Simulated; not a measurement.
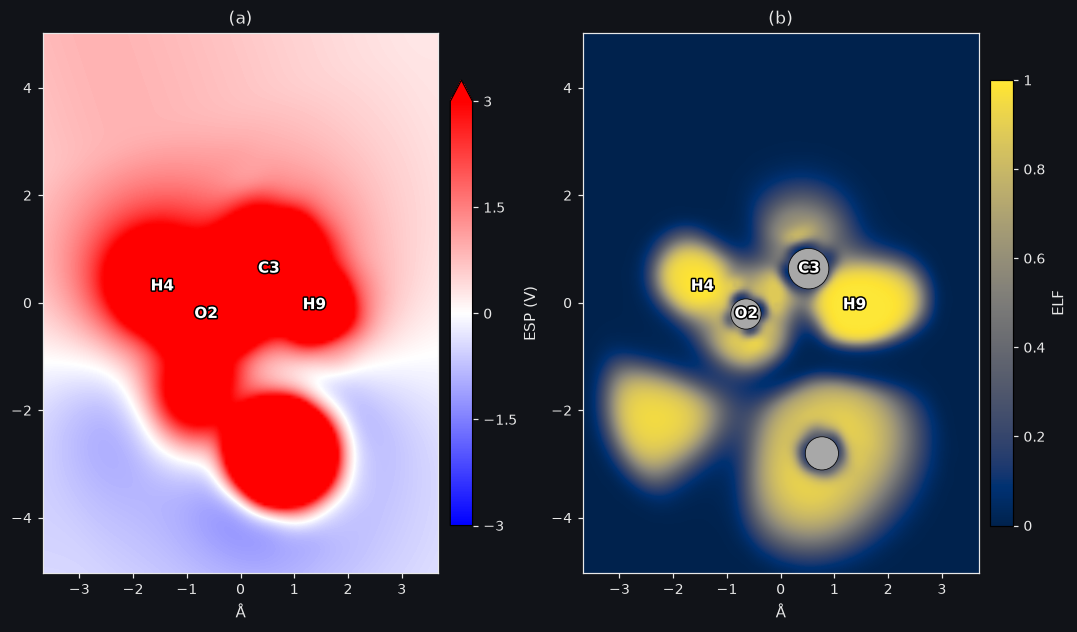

*ClHSi···CH₄O. (a) electrostatic potential; (b) electron localisation function on the plane of atoms O2, C3 and H9. Grey discs cover the atomic cores in the ELF map.*

The product side of a reaction path; geometry: PBE0-D4/def2-TZVP.

The calculation used RKS PBE0-D4/def2-TZVPP.

```xyz
9

Si   -1.1109    1.5642    0.3575
O     0.2888    0.5093   -0.6117
C     0.7111   -0.7976   -0.1843
H     1.0379    1.0716   -0.8359
H    -0.6765    0.8590    1.6430
Cl   -2.6266    0.1430   -0.1180
H     1.2980   -1.2633   -0.9766
H     1.2818   -0.7259    0.7420
H    -0.2036   -1.3603   -0.0160
```

What do the fields say about this system?

Answer. The plane passes through O, C and H nuclei. C–O (1.44 Å): the ELF peaks at about 0.90 between the atoms; a shared but strongly polarised pair. O–H (0.96 Å): the ELF climbs to about 1 towards the hydrogen, as it does in any bond to H; a covalent bond by its length. C–H (1.09 Å): the ELF climbs to about 1 towards the hydrogen (a covalent bond by its length). The ELF also peaks beside Cl6, away from the bonds: lone-pair regions. Outside the dense part of the complex the potential is most negative (−1.2 V) near Cl6, which lies off the plane.

Time and hardware: the PBE0-D4/def2-TZVPP run behind this (9 atoms in its input) took 1.7 s of wall time on 4 threads of Arm Neoverse V2. Launch command: `dft run in.yaml --threads 4 --pin off --events-out ev --progress --plain --max-ram 9574MiB`. The host was shared with other jobs. The program was a development build.
